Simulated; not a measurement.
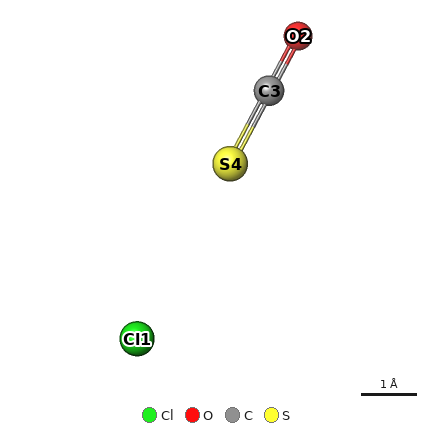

Source: calculation with the program.

The atoms are numbered. State: charge −1, singlet. Geometry: a pair of rigid molecules at a changed separation.

Question: What is the geometry at C3?

Answer: C3 has 2 neighbours (O2 at 1.17, S4 at 1.56 Å); the arrangement is linear.

Time and hardware: the PBE-D4/def2-TZVPPD run behind this (4 atoms in its input) took 1.7 s (wall time) on 2 threads of Arm Neoverse V2. The host was shared, and the program was a development build.
